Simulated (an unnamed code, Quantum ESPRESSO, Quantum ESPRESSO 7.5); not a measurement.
# Band edges of 1T-CaCl2, 1 layer under strain

Aim: band edges, gap and stiffness of 1T-CaCl2, 1 layer under biaxial strain.

Calculated with Quantum ESPRESSO 7.5; plane-wave DFT, PBE, GBRV ultrasoft pseudopotentials (geometry by the unnamed code with PAW datasets; geometry under PBE).

## (1) The structure

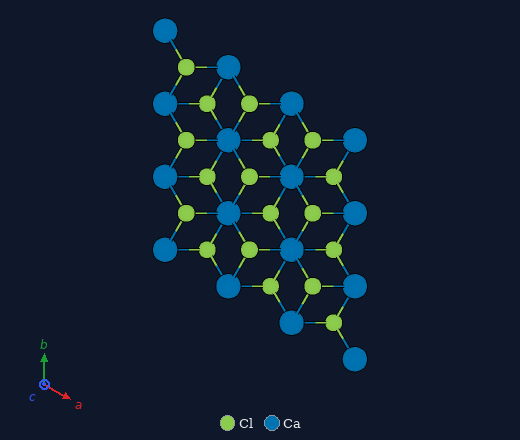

The starting structure, seen from above (chlorine green, calcium blue). 3×3×1 cells are drawn. Some periodic images of atoms are drawn too.

The cell holds 3 atoms: 2 Cl and 1 Ca. Its edges and angles: a = 3.762 Å, b = 3.762 Å, c = 18.247 Å, α = 90.0°, β = 90.0°, γ = 120.0°. It derives from CaCl2. Vacuum lies along c.

This sheet is a model structure: its symmetry is held, and its stability is not tested here.

## (2) Relaxation with the unnamed code

A relaxation in the unnamed code fixes the structure of this slab for the runs on it.

The input, input.yaml:

```yaml
crystal:
  lattice:
    - [3.762452, 0.0, 0.0]
    - [-1.881226, 3.2583790125, 0.0]
    - [0.0, 0.0, 18.2473141615]
  atoms:
    - { symbol: Cl, position: [0.6666666667, 0.3333333333, 0.4110193935] }
    - { symbol: Ca, position: [0.0, 0.0, 0.5] }
    - { symbol: Cl, position: [0.3333333333, 0.6666666667, 0.5889806065] }
kpoints:
  mp_grid: { grid: [12, 12, 1] }
hamiltonian:
  xc: pbe
scf:
  occupations: { method: fermi_dirac, width: 0.05 }
  convergence: { dr2_threshold: 1.0e-08 }
efield:
  axis: 3
  dipole_correction: true
  ramp_position: 0.97
  ramp_width: 0.04
relax:
  f_tol: 0.01
  cell: { fix: [c, alpha, beta] }
output:
  write_potential: true
  write_density: true
  volumetric_format: npy
```

The run is started by

```bash
dft run input.yaml --threads 2 --pin off --max-ram 4096MiB --backend cpu --events-out ev --progress --plain --runs-dir out
```

Numbers of over 12 decimals in the logs are rounded to 6 here.

What it wrote:

```text
Warning: relax.cell: scf.convergence.dr2_threshold = 1e-8 eV is looser than the 3e-10 eV advised for a relaxation that steers and ends on the stress (1e-10 eV for each atom of the cell: 3). What an SCF threshold leaves in a stress goes as its square root, and in the free energy as the threshold itself, and one threshold admits the most on a small cell: [figures from the program's tests cut] Set scf.convergence.dr2_threshold to 3e-10 eV or tighter. The threshold is an SCF's pass mark: one that does not reach it within its budget of iterations ends unconverged, or closes short of it on a stop that the run arms, and scf.convergence.dr2_threshold's page says what that costs each kind of run
Engine: dft, aarch64-unknown-linux-gnu
Pseudopotentials: kind: paw
Pseudopotential: Cl, paw, valence charge 7, recommended cutoff 420 eV (normal), Cl.paw
Pseudopotential: Ca, paw, valence charge 10, recommended cutoff 420 eV (normal), Ca.paw
Functional definition: PBE
  parameter kappa = 0.804
  parameter beta = 0.066725
  exchange = pbe_x(kappa = kappa, mu = beta*pi^2/3)
  correlation = pbe_c(beta = beta)
Crystal: 3 atoms, lattice volume = 223.703 Å³
Basis set: ecut = 420 eV, 4393 PW (Γ), exchange–correlation on 54×54×250 points (8 copies of the dense FFT grid, shifted against one another)
Bands: 16, of which v1, the nominal top of the filled ones, is band 12 counted from 1 (11 counted from 0)
Symmetry: 6 space group operations
k-points: 19 of 144 (time reversal used)
Non-local potential: Cl, projectors of the file, l = 0: 2, l = 1: 2, l = 2: 2
Non-local potential: Ca, projectors of the file, l = 0: 3, l = 1: 2, l = 2: 2
PAW form: soft (Blöchl's): semilocal exchange-correlation on the pseudo side does not see the compensation charge
PAW one-centre angular grid: Cl, 110 points (default); XC on 64 Gauss nodes
PAW one-centre angular grid: Ca, 110 points (default); XC on 64 Gauss nodes
Initial density: superposition of atomic densities (neutral atoms: chi_scale 0, normalization atom), corrected by the library's trained network
Initial wavefunctions: pseudopotential atomic-orbital guess
Functional: x = pbe(κ = 0.804, μ = 0.219515), c = pbe(β = 0.066725)
SCF iter   1: F=—  HF=-3982.791025 eV  |F-HF|=—  |Δ(HF+E_count)|=         —  Δρ=5.24e-4  dr2=3.98e-3  ethr=1.77e-3  p=-0.000 e·Å  D=-7.52e-5 V/Å  ΔV_dip=0.00 eV  dr2_dipole=4.24e-11  V_vac-E_F(+/−)=5.53/5.53 eV  ⟨swp⟩=12.6  Hψ=2748  notcnv=0
efield: sawtooth ramp at fractional position 0.9700 (set: `efield.ramp_position`, or a place that a band, a saddle search or an elastic batch's reference lends), width 0.0400; the density the first Hamiltonian is built on has a dipole p = -0.000 e·Å; the dipole correction subtracts the counter field D = -7.52e-5 V/Å, which shifts the + side's vacuum level by +0.00 eV against the − side's; the planar-averaged density in the ramp window peaks in size at 3.7e-6 e/Å³
preconditioner: auto → none  [insulator: Δε(μ)=5.038 eV  Ē_g=14.967 eV  σ=0.050 eV  W_gap=1.00  n_scr=10 (ndim 8)  ℏωp=11.6 eV  f_vac=0.643  D(μ)=0.00/eV (n_scr^D=0)  ε∞_Penn≈1.6]
SCF iter   2: F=—  HF=-3982.795204 eV  |F-HF|=—  |Δ(HF+E_count)|=   4.18e-3  Δρ=1.02e-3  dr2=8.73e-3  ethr=1.66e-5  p=-0.000 e·Å  D=-7.94e-5 V/Å  ΔV_dip=0.00 eV  dr2_dipole=3.41e-8  V_vac-E_F(+/−)=5.70/5.70 eV  ⟨swp⟩=2.3  Hψ=717  notcnv=0
SCF iter   3: F=—  HF=-3982.793151 eV  |F-HF|=—  |Δ(HF+E_count)|=   2.05e-3  Δρ=3.35e-4  dr2=8.88e-4  ethr=1.66e-5  p=-0.000 e·Å  D=-2.89e-5 V/Å  ΔV_dip=0.00 eV  dr2_dipole=1.64e-9  V_vac-E_F(+/−)=5.67/5.67 eV  ⟨swp⟩=2.0  Hψ=493  notcnv=0
SCF iter   4: F=—  HF=-3982.793234 eV  |F-HF|=—  |Δ(HF+E_count)|=   8.26e-5  Δρ=1.62e-4  dr2=1.56e-4  ethr=3.70e-6  p=-0.000 e·Å  D=-3.11e-5 V/Å  ΔV_dip=0.00 eV  dr2_dipole=9.73e-9  V_vac-E_F(+/−)=5.68/5.68 eV  ⟨swp⟩=3.0  Hψ=635  notcnv=0
SCF iter   5: F=—  HF=-3982.793210 eV  |F-HF|=—  |Δ(HF+E_count)|=   2.35e-5  Δρ=4.54e-5  dr2=2.40e-5  ethr=6.51e-7  p=0.000 e·Å  D=4.97e-5 V/Å  ΔV_dip=-0.00 eV  dr2_dipole=2.45e-8  V_vac-E_F(+/−)=5.69/5.69 eV  ⟨swp⟩=2.2  Hψ=416  notcnv=0
SCF iter   6: F=—  HF=-3982.793220 eV  |F-HF|=—  |Δ(HF+E_count)|=   9.39e-6  Δρ=2.98e-5  dr2=7.89e-6  ethr=1.00e-7  p=-0.000 e·Å  D=-6.71e-5 V/Å  ΔV_dip=0.00 eV  dr2_dipole=4.48e-8  V_vac-E_F(+/−)=5.69/5.69 eV  ⟨swp⟩=2.2  Hψ=394  notcnv=0
SCF iter   7: F=—  HF=-3982.793185 eV  |F-HF|=—  |Δ(HF+E_count)|=   3.51e-5  Δρ=1.49e-5  dr2=1.88e-6  ethr=3.29e-8  p=0.000 e·Å  D=4.17e-5 V/Å  ΔV_dip=-0.00 eV  dr2_dipole=1.79e-8  V_vac-E_F(+/−)=5.69/5.69 eV  ⟨swp⟩=2.1  Hψ=417  notcnv=0
SCF iter   8: F=—  HF=-3982.793184 eV  |F-HF|=—  |Δ(HF+E_count)|=   4.61e-7  Δρ=6.55e-6  dr2=3.15e-7  ethr=7.84e-9  p=-0.000 e·Å  D=-4.85e-6 V/Å  ΔV_dip=0.00 eV  dr2_dipole=2.78e-10  V_vac-E_F(+/−)=5.70/5.70 eV  ⟨swp⟩=2.3  Hψ=466  notcnv=0
SCF iter   9: F=-3982.793184 eV  HF=-3982.793184 eV  |F-HF|=2.28e-9  |Δ(HF+E_count)|=   8.62e-8  Δρ=9.40e-7  dr2=3.44e-9  ethr=4.17e-11  p=-0.000 e·Å  D=-4.93e-7 V/Å  ΔV_dip=0.00 eV  dr2_dipole=6.21e-12  V_vac-E_F(+/−)=5.70/5.70 eV  ⟨swp⟩=7.3  Hψ=2102  notcnv=0
SCF 1 converged in 9 iterations: F = -3982.793184 eV  dr2 = 3.44e-9
  greatest PAW one-centre occupation: 0.995 electrons in one spin orbital (limit 2), on the Ca atom at site 1 (counted from 0), in its partial waves of l = 0
relax step   1: F+E_penalty+E_count = -3982.79318418 eV  Δ(F+E_penalty+E_count) = +0.000e0 eV  max|allowed force component| = 2.576e-1 eV/Å  Δτ_max = 0.0000 Å  P = +0.974 GPa  Ω = 223.703 Å³  fix = [c, alpha, beta]  reactions: c -0.599 GPa  (9 SCF iters, accepted)
Crystal: 3 atoms, lattice volume = 246.049 Å³
Basis set: ecut = 420 eV, 4873 PW (Γ), exchange–correlation on 54×54×250 points (8 copies of the dense FFT grid, shifted against one another)
Initial density: handed on by an earlier stage of this run
Initial wavefunctions: those handed on with the density
iter 1 solved again at ethr=2.21e-4 eV; its pass at ethr=3.10e-3 eV (dr2=5.31e-2 eV) is discarded
SCF iter   1: F=—  HF=-3983.010842 eV  |F-HF|=—  |Δ(HF+E_count)|=         —  Δρ=3.42e-3  dr2=5.25e-2  ethr=2.21e-4  p=-0.000 e·Å  D=-7.95e-7 V/Å  ΔV_dip=0.00 eV  dr2_dipole=1.99e-11  V_vac-E_F(+/−)=5.40/5.40 eV  ⟨swp⟩=1.0  Hψ=2552  notcnv=0
[...]
SCF 3 converged in 7 iterations: F = -3983.061314 eV  dr2 = 8.44e-10
relax step   3: F+E_penalty+E_count = -3983.06131430 eV  Δ(F+E_penalty+E_count) = -6.280e-2 eV  max|allowed force component| = 1.078e-1 eV/Å  Δτ_max = 0.0246 Å  P = -0.118 GPa  Ω = 267.811 Å³  energy of the carried Pulay correction = -3.396e-4 eV  fix = [c, alpha, beta]  reactions: c -0.187 GPa  (7 SCF iters, accepted)
[...]
relax step   4: F+E_penalty+E_count = -3983.06413659 eV  Δ(F+E_penalty+E_count) = -2.822e-3 eV  max|allowed force component| = 1.445e-2 eV/Å  Δτ_max = 0.0262 Å  P = -0.017 GPa  Ω = 269.035 Å³  energy of the carried Pulay correction = -3.481e-4 eV  fix = [c, alpha, beta]  reactions: c -0.027 GPa  (6 SCF iters, accepted)
[...]
relax step   5: F+E_penalty+E_count = -3983.06418667 eV  Δ(F+E_penalty+E_count) = -5.008e-5 eV  max|allowed force component| = 5.684e-4 eV/Å  Δτ_max = 0.0037 Å  P = -0.001 GPa  Ω = 269.181 Å³  energy of the carried Pulay correction = -3.492e-4 eV  fix = [c, alpha, beta]  reactions: c -0.004 GPa  (4 SCF iters, accepted)
Basis set: ecut = 420 eV, 5221 PW (Γ), exchange–correlation on 60×60×250 points (8 copies of the dense FFT grid, shifted against one another)
Initial wavefunctions: pseudopotential atomic-orbital guess (no wavefunctions were taken with the density)
iter 1 solved again at ethr=9.40e-6 eV; its pass at ethr=3.10e-3 eV (dr2=2.26e-3 eV) is discarded
SCF iter   1: F=—  HF=-3983.065307 eV  |F-HF|=—  |Δ(HF+E_count)|=         —  Δρ=1.09e-4  dr2=3.59e-6  ethr=9.40e-6  p=0.000 e·Å  D=3.15e-7 V/Å  ΔV_dip=-0.00 eV  dr2_dipole=4.51e-14  V_vac-E_F(+/−)=5.23/5.23 eV  ⟨swp⟩=2.5  Hψ=3289  notcnv=0
efield: sawtooth ramp at fractional position 0.9700 (set: `efield.ramp_position`, or a place that a band, a saddle search or an elastic batch's reference lends), width 0.0400; the density the first Hamiltonian is built on has a dipole p = 0.000 e·Å; the dipole correction subtracts the counter field D = 3.15e-7 V/Å, which shifts the + side's vacuum level by -0.00 eV against the − side's; the planar-averaged density in the ramp window peaks in size at 3.0e-7 e/Å³
eigensolver tolerance schedule: the retry pair's looser diagonalisation over-reported the residual by 626.43 of it (diagonalisation noise at an unbounded share of the residual, at the tolerance the schedule requests for it); recorded, not acted on — ethr = c·dr2/N_el stays at c = 1.0e-1
preconditioner: auto → Resta (q_TF=auto, 1.824 Å⁻¹)  ε∞=1.7  [insulator: Δε(μ)=5.799 eV  Ē_g=10.654 eV  σ=0.050 eV  W_gap=1.00  n_scr=28 (ndim 8)  ℏωp=9.1 eV  f_vac=0.669  D(μ)=0.00/eV (n_scr^D=0)  ε∞_Penn≈1.7  vacuum switching on, ρ_ref=8.2e-3 e/Å³]
SCF iter   2: F=—  HF=-3983.065522 eV  |F-HF|=—  |Δ(HF+E_count)|=   2.15e-4  Δρ=5.52e-5  dr2=9.03e-7  ethr=1.50e-8  p=0.000 e·Å  D=2.35e-7 V/Å  ΔV_dip=-0.00 eV  dr2_dipole=4.48e-18  V_vac-E_F(+/−)=5.23/5.23 eV  ⟨swp⟩=2.7  Hψ=631  notcnv=0
SCF iter   3: F=—  HF=-3983.065619 eV  |F-HF|=—  |Δ(HF+E_count)|=   9.72e-5  Δρ=3.29e-6  dr2=2.16e-8  ethr=3.76e-9  p=0.000 e·Å  D=2.54e-7 V/Å  ΔV_dip=-0.00 eV  dr2_dipole=1.61e-14  V_vac-E_F(+/−)=5.23/5.23 eV  ⟨swp⟩=2.0  Hψ=456  notcnv=0
SCF iter   4: F=-3983.065620 eV  HF=-3983.065620 eV  |F-HF|=5.17e-9  |Δ(HF+E_count)|=   1.13e-7  Δρ=1.13e-6  dr2=1.17e-9  ethr=4.17e-11  p=0.000 e·Å  D=2.10e-7 V/Å  ΔV_dip=-0.00 eV  dr2_dipole=3.33e-14  V_vac-E_F(+/−)=5.23/5.23 eV  ⟨swp⟩=12.2  Hψ=2304  notcnv=0
SCF 6 converged in 4 iterations: F = -3983.065620 eV  dr2 = 1.17e-9
relax step   6: F+E_penalty+E_count = -3983.06561951 eV  Δ(F+E_penalty+E_count) = -1.433e-3 eV  max|allowed force component| = 7.164e-4 eV/Å  Δτ_max = 0.0000 Å  P = +0.008 GPa  Ω = 269.181 Å³  fix = [c, alpha, beta]  reactions: c -0.001 GPa  stress off target by 1.30e-2 GPa on what of the cell is left free  SCF on the basis re-selected at this cell (its energy is not comparable with the rows above)  (4 SCF iters)
basis re-selected at this cell: Δ(F+E_penalty+E_count) = -1.433e-3 eV, ΔP = +0.009 GPa vs the last step (what re-selecting the basis moved, of the pressure what is left beyond the Pulay correction that the steps carried, after the strain that the cell walked since its last selection, with what the two solves' SCF thresholds leave and, on support functions, any second-order correction that the steps lacked; it is no measure of the basis error at this ecutwfc). The dense FFT grid was sized anew with the basis: this SCF ran on 30×30×125 points, the steps before it on 27×27×125, so part of this shift can come from that change (see relax.cell in the input reference). [rest of the remark cut]
WARN: The output density's exchange-correlation potential varies sharply where the density is thin. Do not read a vacuum level from v_tot or v_xc, or from such a field of the output density. On a cell that repeats whose density bears no net charge and no dipole along the vacuum's axis use v_es (v_loc + v_h of the components); under efield.dipole_correction with no amplitude use v_es + v_field, which holds any externa [...]
SCF converged after 4 iterations
Free energy (F): -3983.065620 eV
Harris-Foulkes:  -3983.065620 eV  (|F-HF|=5.17e-9)
Internal energy: -3983.065620 eV  (E = F + TS)
E sigma→0 (E₀):  -3983.065620 eV
Fermi energy:    -2.227490 eV
Dipole field:    D = 0.000000 V/Å  (p = 0.000001 e·Å, saw-weighted, corrected)
Work function:   Φ+ = 5.2289 eV   Φ− = 5.2289 eV
Levels:          The Fermi level and band energies are counted from a zero that moves with the ramp; work functions are not
--- Per-component energies (eV) ---
  E_band       = -374.185237
  E_kinetic    = 600.536909
  E_local      = -7690.681405  (includes V_loc(G=0)·N_el)
  E_nonlocal   = 120.231307
  E_hartree    = 3535.221949
  E_xc         = -352.483308
  E_vxc        = -416.454046  (∫ρ·V_xc dr)
  E_paw        = -2176.952101  (= ΣΔE_a)
  E_vpaw       = -58.262628  (= ΣTr[D̂ρ^β])
  E_aug_tail   = 0.000174  (compensation charges beyond the density's cutoff)
  E_efield     = 0.000000  (sawtooth field / dipole correction)
  E_vefield    = -0.000002  (∫n·V_field dr)
  E_ewald      = 1981.060856
  E_smearing   = -0.000000  (= −TS)
  E_closure    = -0.000000  (closes the sum)
  Σ components = -3983.065620   (vs F -3983.065620, Δ=0.00e0)
--- Forces (eV/Å), atoms counted from 1 ---
  atom   1  Cl    -0.00000000     0.00000000     0.00071555
  atom   2  Ca     0.00000000     0.00000000     0.00000078
  atom   3  Cl     0.00000000    -0.00000000    -0.00071638
  max |Σ_I F_I| component: 4.68e-8 eV/Å
--- Stress (GPa, compression-positive) ---
        0.012979       0.000000       0.000000
        0.000000       0.012979       0.000000
        0.000000       0.000000      -0.001192
  P = ⅓ Tr σ = 0.0083 GPa (0.083 kbar)
--- Band table (eV; the first three rows and the last of 19) ---
  k-point 0: bands = [... 8 lower, -6.0734, -5.2950, -5.2950, -5.2773, 0.9136, 1.2732, 1.2732, 1.9335]
  k-point 1: bands = [... 8 lower, -6.0656, -5.3985, -5.3253, -5.2345, 1.0554, 1.2344, 1.3454, 1.9401]
  k-point 2: bands = [... 8 lower, -6.0431, -5.6374, -5.4072, -5.1739, 1.0332, 1.5317, 1.5426, 1.9363]
  k-point 18: bands = [... 8 lower, -6.4831, -5.7956, -5.5941, -5.5941, 1.4932, 1.7274, 1.7274, 2.8702]
--- Relaxed structure (5 steps of the walk, 5 accepted, 1 SCFs on fresh bases) ---
  F+E_penalty+E_count = -3983.06561951 eV   max|allowed force component| = 7.164e-4 eV/Å   (the final SCF, on the basis selected at the relaxed cell)
  cell:  # Å, volume = 269.1812 Å³
    - [4.127219, 0, 0]
    - [-2.063610, 3.574277, 0]
    - [0, 0, 18.2473141615]
  atoms:
    - { symbol: Cl, position: [0.666667, 0.333333, 0.423160] }
    - { symbol: Ca, position: [0, 0, 0.500000] }
    - { symbol: Cl, position: [0.333333, 0.666667, 0.576840] }
```

It took 18 s on 2 threads of Arm Neoverse V1, shared host; peak memory 0.45 GiB.

The steps of the relaxation:

| step | energy less that of the first step (eV) | largest force component (eV/Å) | pressure (GPa) | volume (Å³) |
| --- | --- | --- | --- | --- |
| 1 | 0.0000 | 0.2576 | 0.97 | 223.70 |
| 2 | -0.2053 | 0.1785 | 0.85 | 246.05 |
| 3 | -0.2681 | 0.1078 | -0.12 | 267.81 |
| 4 | -0.2710 | 0.0144 | -0.02 | 269.03 |
| 5 | -0.2710 | 0.0006 | 0.00 | 269.18 |
| 6* | -0.2724 | 0.0007 | 0.01 | 269.18 |

Relaxation steps marked * repeat the geometry before them on a plane-wave basis chosen anew for their cell, so energy and pressure can jump there.

Forces are held to the 6 operations that the run works with; a distortion that breaks them can't arise in this run.

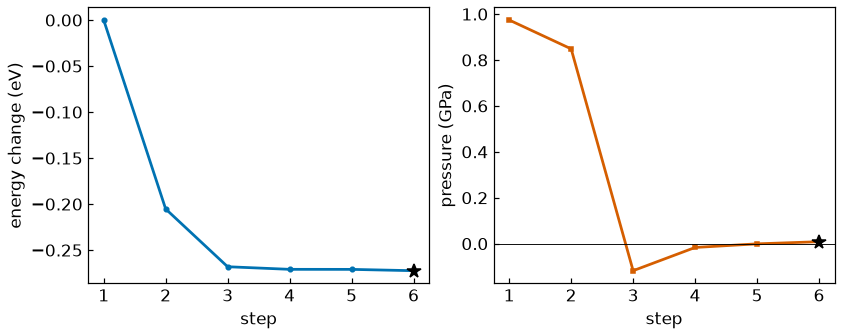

Energy and pressure along the relaxation. Stars mark steps on a basis chosen anew.

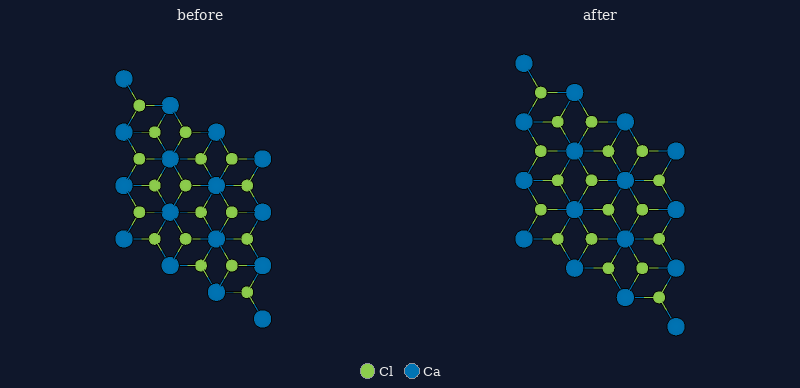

The structure before and after the relaxation, drawn at the same scale.

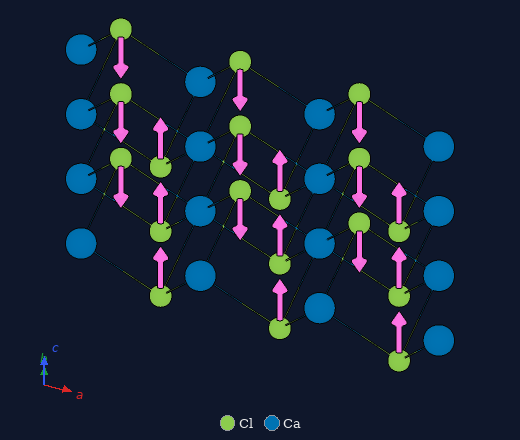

Displacements in the relaxation, exaggerated, measured against the changing cell; the longest in the cell stands for 0.22 Å. 3×3×1 cells are drawn. Some periodic images of atoms are drawn too.

| cell as run | before | after | change |
| --- | --- | --- | --- |
| a (Å) | 3.762 | 4.127 | +9.7 % |
| b (Å) | 3.762 | 4.127 | +9.7 % |

The atoms that moved most (Å, along periodic axes as changes of fractional coordinates times the final cell, across vacuum about the mean position):

| atom | dx | dy | dz | length |
| --- | --- | --- | --- | --- |
| Cl1 | 0.000 | 0.000 | 0.222 | 0.222 |
| Cl3 | 0.000 | 0.000 | -0.222 | 0.222 |

The relaxed structure:

```cif
data_structure
_symmetry_space_group_name_H-M 'P 1'
_symmetry_Int_Tables_number 1
_cell_length_a 4.1272
_cell_length_b 4.1272
_cell_length_c 18.2473
_cell_angle_alpha 90.000
_cell_angle_beta 90.000
_cell_angle_gamma 120.000
_cell_volume 269.18
loop_
_atom_site_label
_atom_site_type_symbol
_atom_site_fract_x
_atom_site_fract_y
_atom_site_fract_z
_atom_site_occupancy
Cl1 Cl 0.66667 0.33333 0.42316 1
Ca2 Ca 0.00000 0.00000 0.50000 1
Cl3 Cl 0.33333 0.66667 0.57684 1
```

Read from the output:

* free energy: -3983.0656 eV
* Fermi energy: -2.227 eV
* gap by band count: 5.799 eV
* symmetry operations: 6
* dipole along the normal: 6.27e-7 e·Å
* vacuum level at the upper face over a Fermi level inside the gap: 5.229 eV
* vacuum level at the lower face over a Fermi level inside the gap: 5.229 eV

[end of part 1 of 2]

[Logs are printed without paths, hosts, clocks, repeated set-up lines and the standing remarks that a program may print on its own settings, such as how far it seeks lower states.]

[Hosts, paths, dates, database ids (printed as entryN), source tags and the programs' standing remarks are cut or masked in the printed files.]

[Maps of the electrostatic potential energy from the unnamed code leave out the sawtooth potential of an applied field or a dipole correction, so their vacuum need not be flat; planar profiles and work functions include it.]
